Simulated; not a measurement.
# 2H-CrOSe monolayer in a perpendicular field

What dipole does a perpendicular field induce in the 2H-CrOSe monolayer? A positive field points along +c.

Method: plane-wave DFT, PBEsol-D3(BJ), built-in PAW, in the first sound run; inputs show where later runs differ.

### 1. The starting structure

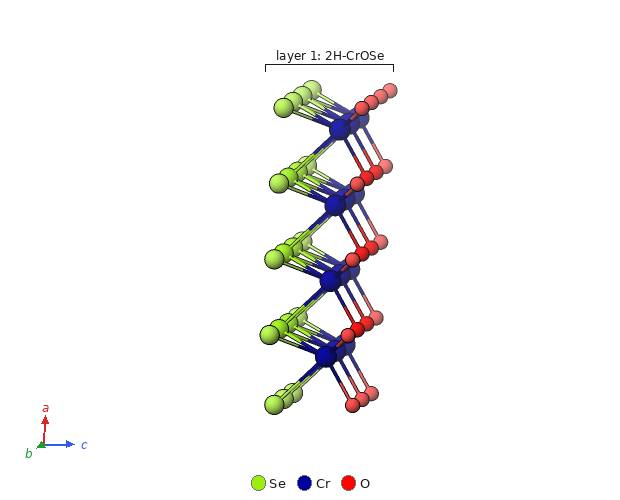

The starting structure, seen from the side, with the c axis across the page (selenium green, chromium blue, oxygen red). 3×2×1 cells are drawn. Some periodic images of atoms are drawn too.

The cell holds 3 atoms: 1 Se, 1 Cr and 1 O. Its edges and angles: a = 2.927 Å, b = 2.927 Å, c = 20.737 Å, α = 90.0°, β = 90.0°, γ = 120.0°. Vacuum lies along c.

As a file:

```cif
data_structure
_symmetry_space_group_name_H-M 'P 1'
_symmetry_Int_Tables_number 1
_cell_length_a 2.9268
_cell_length_b 2.9268
_cell_length_c 20.7375
_cell_angle_alpha 90.000
_cell_angle_beta 90.000
_cell_angle_gamma 120.000
_cell_volume 153.84
loop_
_atom_site_label
_atom_site_type_symbol
_atom_site_fract_x
_atom_site_fract_y
_atom_site_fract_z
_atom_site_occupancy
Se1 Se 0.33333 0.66667 0.43400 1
Cr2 Cr 0.00000 0.00000 0.52094 1
O3 O 0.33333 0.66667 0.56600 1
```

### 2. Relaxing the slab

The starting cell is a guess, so the in-plane lattice and the atoms are relaxed first, with the slab cut off from its images along the normal. The program lengthens the vector along the normal by itself, so c and the volume that it reports differ from the typed ones.

input.yaml reads:

```yaml
crystal:
  lattice:
    - [2.926782, 0.0, 0.0]
    - [-1.463391, 2.5346675633, 0.0]
    - [0.0, 0.0, 20.7374756374]
  atoms:
    - { symbol: Se, position: [0.3333333333, 0.6666666667, 0.4339968932] }
    - { symbol: Cr, position: [0.0, 0.0, 0.5209366721] }
    - { symbol: O, position: [0.3333333333, 0.6666666667, 0.5660031068] }
  periodic: [true, true, false]
kpoints:
  mp_grid: { grid: [12, 12, 1] }
hamiltonian:
  xc: pbesol
  dispersion: d3bj
scf:
  occupations: { method: fermi_dirac, width: 0.05 }
  convergence: { dr2_threshold: 1.0e-09 }
relax:
  f_tol: 0.004
  max_steps: 90
  cell: {}
output:
  write_potential: true
  write_density: true
  volumetric_format: npy
```

The run is started by

```
dft run input.yaml --threads 2 --pin off --max-ram 3072MiB --backend cpu --events-out ev --progress --plain --runs-dir out
```

Numbers of over 12 decimals in the logs are rounded to 6 here.

The log of the run:

```text
Warning: crystal.periodic: the lattice vector that does not repeat stood 0.000° off the slab's normal, 20.737 Å along it as the deck builds it. The run solves the slab on a vector along the normal, 29.275 Å long, with every atom where it was (on the deck's vector they left 18.00 Å outside them, and the widest stretch free of ions among them is 1.80 Å). A fractional position that the run reports is one of the run's ce [...]
Warning: relax.cell: scf.convergence.dr2_threshold = 1e-9 eV is looser than the 1.84907497906e-10 eV advised for a relaxation that steers and ends on the stress (1e-10 eV for each atom of the cell: 3, times the square of relax.cell.stress_2d_tol = 0.05 N/m over 12.7 Å (the atoms' height at the walk's start and 5 Å past either face), 3.925e-2 GPa, over a crystal's default 0.05). What an SCF threshold leaves in a stress goes as its square root, and in the free energy as the threshold itself, and one threshold admits the most on a small cell: [figures from the program's tests cut] Set scf.convergence.dr2_threshold to 1.84907497906e-10 eV or tighter. [rest of the remark cut]
crystal.periodic: the lattice vector that does not repeat stood 0.000° off the slab's normal, 20.737 Å along it as the deck builds it. The run solves the slab on a vector along the normal, 29.275 Å long, with every atom where it was (on the deck's vector they left 18.00 Å outside them, and the widest stretch free of ions among them is 1.80 Å). A fractional position that the run reports is one of the run's cell, which [...]
Engine: dft, aarch64-unknown-linux-gnu
Pseudopotentials: kind: paw
Pseudopotential: Se, paw, valence charge 16, recommended cutoff 420 eV (normal), Se.paw
Pseudopotential: Cr, paw, valence charge 14, recommended cutoff 420 eV (normal), Cr.paw
Pseudopotential: O, paw, valence charge 6, recommended cutoff 420 eV (normal), O.paw
Functional definition: PBEsol
  exchange = pbesol_x
  correlation = pbesol_c
Crystal: 3 atoms, lattice volume = 217.174 Å³
Basis set: ecut = 420 eV, 4213 PW (Γ), exchange–correlation on 40×40×400 points (8 copies of the dense FFT grid, shifted against one another)
Bands: 22, of which v1, the nominal top of the filled ones, is band 18 counted from 1 (17 counted from 0)
Symmetry: 6 space group operations
Space group: P3m1 (ITA 156), of the structure as read, at distance tolerance 6.0e-5 Å
k-points: 19 of 144 (time reversal used)
Non-local potential: Se, projectors of the file, l = 0: 2, l = 1: 2, l = 2: 3, l = 3: 1
Non-local potential: Cr, projectors of the file, l = 0: 3, l = 1: 2, l = 2: 3, l = 3: 1
Non-local potential: O, projectors of the file, l = 0: 2, l = 1: 2, l = 2: 1
PAW form: soft (Blöchl's): semilocal exchange-correlation on the pseudo side does not see the compensation charge
PAW frozen core: Se, regenerated for the run's functional, and the local potential with it (the file was generated under x = pbe(κ = 0.804, μ = 0.219515), c = pbe(β = 0.066725))
PAW frozen core: Cr, regenerated for the run's functional, and the local potential with it (the file was generated under x = pbe(κ = 0.804, μ = 0.219515), c = pbe(β = 0.066725))
PAW frozen core: O, regenerated for the run's functional, and the local potential with it (the file was generated under x = pbe(κ = 0.804, μ = 0.219515), c = pbe(β = 0.066725))
PAW one-centre angular grid: Se, 590 points (default); XC on 64 Gauss nodes
PAW one-centre angular grid: Cr, 590 points (default); XC on 64 Gauss nodes
PAW one-centre angular grid: O, 110 points (default); XC on 64 Gauss nodes
Initial density: superposition of atomic densities (neutral atoms: chi_scale 0, normalization atom), corrected by the library's trained network
Initial wavefunctions: pseudopotential atomic-orbital guess
Functional: x = pbesol(κ = 0.804, μ = 0.123457), c = pbesol(β = 0.046)
SCF iter   1: F=—  HF=-9335.063770 eV  |F-HF|=—  |Δ(HF+E_count)|=         —  Δρ=1.11e-2  dr2=6.66e-1  ethr=1.77e-3  ⟨swp⟩=13.7  Hψ=3107  notcnv=0
preconditioner: auto → LDOS  [metal: Δε(μ)=0.017 eV  Ē_g=8.102 eV  σ=0.050 eV  W_gap=0.09  n_scr=18 (ndim 8)  ℏωp=10.7 eV  f_vac=0.790  D(μ)=2.52/eV (n_scr^D=12)  β→1.0]
SCF iter   2: F=—  HF=-9335.044295 eV  |F-HF|=—  |Δ(HF+E_count)|=   1.95e-2  Δρ=9.66e-3  dr2=3.81e-1  ethr=1.77e-3  ⟨swp⟩=3.3  Hψ=907  notcnv=0
SCF iter   3: F=—  HF=-9335.010695 eV  |F-HF|=—  |Δ(HF+E_count)|=   3.36e-2  Δρ=2.20e-3  dr2=1.45e-2  ethr=1.06e-3  ⟨swp⟩=3.2  Hψ=766  notcnv=0
SCF iter   4: F=—  HF=-9335.008485 eV  |F-HF|=—  |Δ(HF+E_count)|=   2.21e-3  Δρ=3.50e-4  dr2=2.18e-4  ethr=4.03e-5  ⟨swp⟩=3.1  Hψ=949  notcnv=0
SCF iter   5: F=—  HF=-9335.008772 eV  |F-HF|=—  |Δ(HF+E_count)|=   2.87e-4  Δρ=9.55e-5  dr2=2.95e-5  ethr=6.04e-7  ⟨swp⟩=3.5  Hψ=969  notcnv=0
SCF iter   6: F=—  HF=-9335.008789 eV  |F-HF|=—  |Δ(HF+E_count)|=   1.70e-5  Δρ=3.08e-5  dr2=9.60e-7  ethr=8.20e-8  ⟨swp⟩=3.5  Hψ=857  notcnv=0
SCF iter   7: F=—  HF=-9335.008755 eV  |F-HF|=—  |Δ(HF+E_count)|=   3.34e-5  Δρ=1.85e-5  dr2=1.21e-6  ethr=2.67e-9  ⟨swp⟩=3.3  Hψ=941  notcnv=0
SCF iter   8: F=—  HF=-9335.008756 eV  |F-HF|=—  |Δ(HF+E_count)|=   8.87e-8  Δρ=4.82e-6  dr2=3.87e-8  ethr=2.67e-9  ⟨swp⟩=2.1  Hψ=724  notcnv=0
SCF iter   9: F=—  HF=-9335.008756 eV  |F-HF|=—  |Δ(HF+E_count)|=   2.82e-7  Δρ=1.46e-6  dr2=5.92e-9  ethr=1.07e-10  ⟨swp⟩=4.2  Hψ=1087  notcnv=0
SCF iter  10: F=-9335.008756 eV  HF=-9335.008756 eV  |F-HF|=1.77e-8  |Δ(HF+E_count)|=   1.00e-7  Δρ=3.23e-7  dr2=2.62e-10  ethr=2.78e-12  ⟨swp⟩=12.1  Hψ=3212  notcnv=0
SCF 1 converged in 10 iterations: F = -9335.008756 eV  dr2 = 2.62e-10
  greatest PAW one-centre occupation: 1.000 electrons in one spin orbital (limit 2), on the Cr atom at site 1 (counted from 0), in its partial waves of l = 0
relax step   1: F+E_penalty+E_count = -9335.00875593 eV  Δ(F+E_penalty+E_count) = +0.000e0 eV  max|allowed force component| = 8.992e-1 eV/Å  Δτ_max = 0.0000 Å  P = -4.448 N/m  Ω = 217.174 Å³  fix = [c, alpha, beta]  reactions: c -0.000 N/m  (10 SCF iters, accepted)
Crystal: 3 atoms, lattice volume = 211.496 Å³
Basis set: ecut = 420 eV, 4117 PW (Γ), exchange–correlation on 40×40×400 points (8 copies of the dense FFT grid, shifted against one another)
Initial density: handed on by an earlier stage of this run
Initial wavefunctions: those handed on with the density
iter 1 solved again at ethr=1.49e-4 eV; its pass at ethr=3.10e-3 eV (dr2=5.37e-2 eV) is discarded
SCF iter   1: F=—  HF=-9335.084605 eV  |F-HF|=—  |Δ(HF+E_count)|=         —  Δρ=3.55e-3  dr2=5.39e-2  ethr=1.49e-4  ⟨swp⟩=2.6  Hψ=3150  notcnv=0
[...]
SCF iter   5: F=—  HF=-9335.087753 eV  |F-HF|=—  |Δ(HF+E_count)|=   7.28e-6  Δρ=4.50e-5  dr2=1.01e-5  ethr=5.70e-7  ⟨swp⟩=2.4  Hψ=573  notcnv=0
SCF iter   6: F=—  HF=-9335.087748 eV  |F-HF|=—  |Δ(HF+E_count)|=   4.10e-6  Δρ=2.52e-5  dr2=1.73e-6  ethr=2.82e-8  ⟨swp⟩=3.4  Hψ=834  notcnv=0
SCF iter   7: F=—  HF=-9335.087693 eV  |F-HF|=—  |Δ(HF+E_count)|=   5.57e-5  Δρ=5.18e-6  dr2=7.07e-8  ethr=4.81e-9  ⟨swp⟩=3.1  Hψ=685  notcnv=0
SCF iter   8: F=—  HF=-9335.087693 eV  |F-HF|=—  |Δ(HF+E_count)|=   2.36e-7  Δρ=1.46e-6  dr2=7.13e-9  ethr=1.97e-10  ⟨swp⟩=4.1  Hψ=1067  notcnv=0
SCF iter   9: F=-9335.087693 eV  HF=-9335.087693 eV  |F-HF|=3.46e-8  |Δ(HF+E_count)|=   9.32e-8  Δρ=3.98e-7  dr2=2.54e-10  ethr=2.78e-12  ⟨swp⟩=13.1  Hψ=3393  notcnv=0
SCF 3 converged in 9 iterations: F = -9335.087693 eV  dr2 = 2.54e-10
relax step   3: F+E_penalty+E_count = -9335.08769306 eV  Δ(F+E_penalty+E_count) = -9.203e-3 eV  max|allowed force component| = 1.054e-1 eV/Å  Δτ_max = 0.0167 Å  P = +0.631 N/m  Ω = 208.244 Å³  energy of the carried Pulay correction = +3.830e-3 eV  fix = [c, alpha, beta]  reactions: c +0.000 N/m  (9 SCF iters, accepted)
[...]
relax step   4: F+E_penalty+E_count = -9335.08802428 eV  Δ(F+E_penalty+E_count) = -3.312e-4 eV  max|allowed force component| = 6.192e-2 eV/Å  Δτ_max = 0.0005 Å  P = +0.197 N/m  Ω = 208.950 Å³  energy of the carried Pulay correction = +3.521e-3 eV  fix = [c, alpha, beta]  reactions: c +0.000 N/m  (8 SCF iters, accepted)
[...]
relax step   5: F+E_penalty+E_count = -9335.08809538 eV  Δ(F+E_penalty+E_count) = -7.110e-5 eV  max|allowed force component| = 6.442e-3 eV/Å  Δτ_max = 0.0024 Å  P = +0.001 N/m  Ω = 209.187 Å³  energy of the carried Pulay correction = +3.418e-3 eV  fix = [c, alpha, beta]  reactions: c +0.000 N/m  (7 SCF iters, accepted)
[...]
relax step   6: F+E_penalty+E_count = -9335.08810115 eV  Δ(F+E_penalty+E_count) = -5.773e-6 eV  max|allowed force component| = 2.398e-4 eV/Å  Δτ_max = 0.0003 Å  P = -0.000 N/m  Ω = 209.178 Å³  energy of the carried Pulay correction = +3.422e-3 eV  fix = [c, alpha, beta]  reactions: c -0.000 N/m  (5 SCF iters, accepted)
[...]
relax step   7: F+E_penalty+E_count = -9335.08539611 eV  Δ(F+E_penalty+E_count) = +2.705e-3 eV  max|allowed force component| = 4.406e-4 eV/Å  Δτ_max = 0.0000 Å  P = -0.076 N/m  Ω = 209.178 Å³  fix = [c, alpha, beta]  reactions: c -0.000 N/m  stress off target by 7.65e-2 N/m on what of the cell is left free  SCF on the basis re-selected at this cell (its energy is not comparable with the rows above)  (6 SCF iters)
[...]
relax step   8: F+E_penalty+E_count = -9335.08547725 eV  Δ(F+E_penalty+E_count) = -8.114e-5 eV  max|allowed force component| = 2.500e-4 eV/Å  Δτ_max = 0.0004 Å  P = -0.004 N/m  Ω = 209.024 Å³  energy of the carried Pulay correction = +6.778e-5 eV  fix = [c, alpha, beta]  reactions: c -0.000 N/m  (6 SCF iters, accepted)
iter 1 solved again at ethr=8.18e-8 eV; its pass at ethr=3.10e-3 eV (dr2=2.94e-5 eV) is discarded
SCF iter   1: F=—  HF=-9335.085455 eV  |F-HF|=—  |Δ(HF+E_count)|=         —  Δρ=3.09e-6  dr2=5.89e-9  ethr=8.18e-8  ⟨swp⟩=6.8  Hψ=5196  notcnv=0
eigensolver tolerance schedule: the retry pair's looser diagonalisation over-reported the residual by 5000.43 of it (diagonalisation noise at 0.15 of the residual, at the tolerance the schedule requests for it); recorded, not acted on — ethr = c·dr2/N_el stays at c = 1.0e-1
preconditioner: auto → LDOS  [metal: Δε(μ)=0.084 eV  Ē_g=8.367 eV  σ=0.050 eV  W_gap=0.40  n_scr=18 (ndim 8)  ℏωp=10.9 eV  f_vac=0.793  D(μ)=1.43/eV (n_scr^D=10)  β→1.0]
SCF iter   2: F=—  HF=-9335.085390 eV  |F-HF|=—  |Δ(HF+E_count)|=   6.50e-5  Δρ=2.12e-6  dr2=1.80e-8  ethr=1.63e-11  ⟨swp⟩=5.3  Hψ=1432  notcnv=0
SCF iter   3: F=-9335.085390 eV  HF=-9335.085390 eV  |F-HF|=1.91e-9  |Δ(HF+E_count)|=   2.19e-8  Δρ=5.43e-7  dr2=3.50e-10  ethr=2.78e-12  ⟨swp⟩=15.6  Hψ=4347  notcnv=0
SCF 9 converged in 3 iterations: F = -9335.085390 eV  dr2 = 3.50e-10
relax step   9: F+E_penalty+E_count = -9335.08539002 eV  Δ(F+E_penalty+E_count) = +8.723e-5 eV  max|allowed force component| = 2.290e-4 eV/Å  Δτ_max = 0.0000 Å  P = -0.005 N/m  Ω = 209.024 Å³  fix = [c, alpha, beta]  reactions: c -0.000 N/m  stress off target by 4.91e-3 N/m on what of the cell is left free  SCF on the basis re-selected at this cell (its energy is not comparable with the rows above)  (3 SCF iters)
basis re-selected at this cell: Δ(F+E_penalty+E_count) = +8.723e-5 eV, ΔP = -0.001 N/m vs the last step (what re-selecting the basis moved, of the pressure what is left beyond the Pulay correction that the steps carried, after the strain that the cell walked since its last selection, with what the two solves' SCF thresholds leave and, on support functions, any second-order correction that the steps lacked; it is no m [...]
WARN: The output density's exchange-correlation potential varies sharply where the density is thin. Do not read a vacuum level from v_tot or v_xc, or from such a field of the output density. On a cell that repeats whose density bears no net charge and no dipole along the vacuum's axis use v_es (v_loc + v_h of the components); under efield.dipole_correction with no amplitude use v_es + v_field, which holds any externa [...]
SCF converged after 3 iterations
Free energy (F): -9335.085390 eV
Harris-Foulkes:  -9335.085390 eV  (|F-HF|=1.91e-9)
Internal energy: -9335.073298 eV  (E = F + TS)
E sigma→0 (E₀):  -9335.079344 eV
Entropy (-TS):   -0.012092 eV (-4.031 meV/atom)
Fermi energy:    -5.167966 eV
--- Per-component energies (eV) ---
  E_band       = -1208.036742
  E_kinetic    = 637.895577
  E_local      = -102276.492927  (includes V_loc(G=0)·N_el)
  E_nonlocal   = -464.536842
  E_hartree    = 50660.163576
  E_xc         = -316.035128
  E_vxc        = -370.740573  (∫ρ·V_xc dr)
  E_paw        = -3185.909977  (= ΣΔE_a)
  E_vpaw       = -54.490696  (= ΣTr[D̂ρ^β])
  E_aug_tail   = 0.002189  (compensation charges beyond the density's cutoff)
  E_ewald      = 45609.131390
  E_disp       = -0.494892  (pairwise vdW)
  E_core_change = 1.203738  (= ΣΔE_core)
  E_smearing   = -0.012092  (= −TS)
  E_closure    = 0.000000  (closes the sum)
  Σ components = -9335.085390   (vs F -9335.085390, Δ=0.00e0)
--- Forces (eV/Å), atoms counted from 1 ---
  atom   1  Se    -0.00000000     0.00000000     0.00002216
  atom   2  Cr    -0.00000000    -0.00000000    -0.00022869
  atom   3  O      0.00000000     0.00000000     0.00020756
  max |Σ_I F_I| component: 1.02e-6 eV/Å
--- 2D stress c σ (N/m, compression-positive) ---
       -0.004908       0.000000      -0.000000
        0.000000      -0.004908      -0.000000
       -0.000000      -0.000000      -0.000000
  P = ½ c Tr σ = -0.0049 N/m
--- Band table (eV; the first three rows and the last of 19) ---
  k-point 0: bands = [... 14 lower, -9.4176, -6.6043, -6.6043, -4.9647, -3.5191, -3.5191, -1.9814, -1.8778]
  k-point 1: bands = [... 14 lower, -9.2582, -6.8136, -6.6817, -5.0766, -3.5788, -3.4878, -2.6548, -2.0651]
  k-point 2: bands = [... 14 lower, -8.9630, -7.5863, -6.8424, -5.4524, -4.0682, -3.5211, -3.4328, -2.4020]
  k-point 18: bands = [... 14 lower, -10.1562, -9.7428, -7.8748, -6.4524, -5.2115, -4.0988, -3.5483, -2.8840]
  the weakly bound empty levels are not read free of the cell's end (no_gap_told)
--- Relaxed structure (7 steps of the walk, 7 accepted, 2 SCFs on fresh bases) ---
  F+E_penalty+E_count = -9335.08539002 eV   max|allowed force component| = 2.290e-4 eV/Å   (the final SCF, on the basis selected at the relaxed cell)
  cell:  # Å, volume = 209.0240 Å³
    - [2.871341, 0, 0]
    - [-1.435670, 2.486654, 0]
    - [0, 0, 29.274951]
  atoms:
    - { symbol: Se, position: [0.333333, 0.666667, 0.308854] }
    - { symbol: Cr, position: [2.4351972791170082e-17, 4.8703945582340164e-17, 0.367520] }
    - { symbol: O, position: [0.333333, 0.666667, 0.401011] }
```

Run time: 79 s. Hardware: 2 threads of Arm Neoverse N1, shared host; peak memory 0.47 GiB.

This run has no spin polarisation, although Cr can carry a moment.

The steps of the relaxation:

```tsv
step	energy less that of the first step (eV)	largest force component (eV/Å)	volume (Å³)
1	0.0000	0.8992	217.17
2	-0.0697	0.3963	211.50
3	-0.0789	0.1054	208.24
4	-0.0793	0.0619	208.95
5	-0.0793	0.0064	209.19
6	-0.0793	0.0002	209.18
7*	-0.0766	0.0004	209.18
8	-0.0767	0.0003	209.02
9*	-0.0766	0.0002	209.02
```

Relaxation steps marked * repeat the geometry before them on a plane-wave basis chosen anew for their cell, so energy and pressure can jump there.

Forces are held to the 6 operations that the run works with; a distortion that breaks them can't arise in this run.

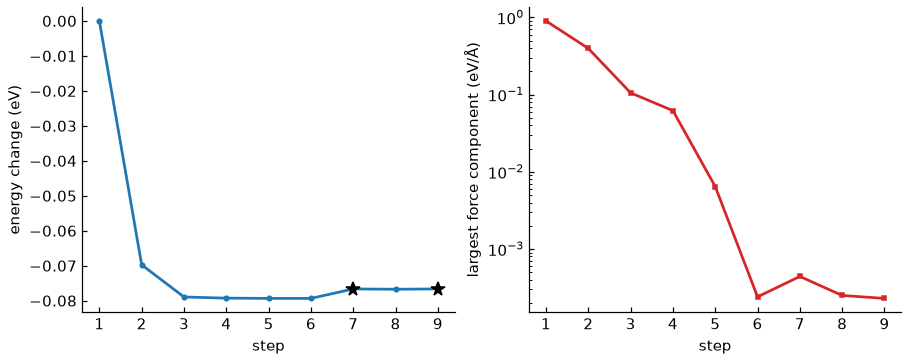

Energy and largest force along the relaxation. Stars mark steps on a basis chosen anew.

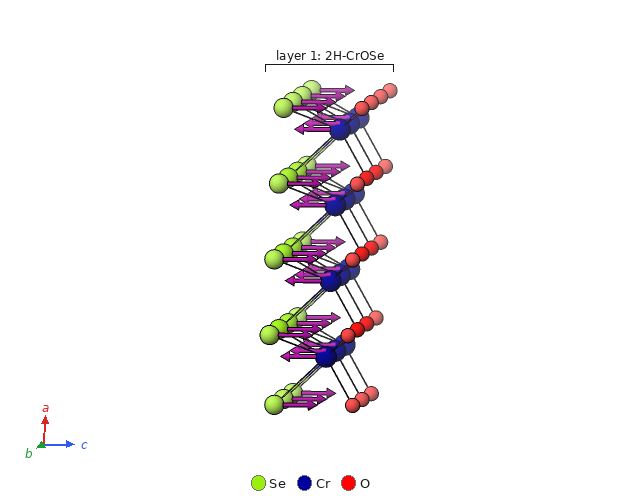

Displacements in the relaxation, exaggerated, measured against the changing cell; the longest in the cell stands for 0.04 Å. 3×2×1 cells are drawn. Some periodic images of atoms are drawn too.

```tsv
cell as run	before	after	change
a (Å)	2.927	2.871	-1.9 %
b (Å)	2.927	2.871	-1.9 %
```

The atoms that moved most (Å, along periodic axes as changes of fractional coordinates times the final cell, across vacuum about the mean position):

```tsv
atom	dx	dy	dz	length
Cr2	0.000	0.000	-0.044	0.044
Se1	0.000	0.000	0.042	0.042
```

Final coordinates:

```
Se Cr O
1.0
     2.87134    0.00000    0.00000
    -1.43567    2.48665    0.00000
     0.00000    0.00000   29.27495
Se Cr O
1 1 1
Direct
  0.33333 0.66667 0.30885
  0.00000 0.00000 0.36752
  0.33333 0.66667 0.40101
```

Numbers from this step:

```
energy at zero smearing : -9335.0793 eV
```

The lattice constant a goes from 2.927 to 2.871 Å.

(Part 1 of 3 ends here.)

[Logs are printed without paths, hosts, clocks, repeated set-up lines and the standing remarks that a program may print on its own settings, such as how far it seeks lower states.]

[Hosts, paths, dates, database ids (printed as entryN), source tags and the programs' standing remarks are cut or masked in the printed files.]

[Maps of the electrostatic potential energy from the program leave out the sawtooth potential of an applied field or a dipole correction, so their vacuum need not be flat; planar profiles and work functions include it.]
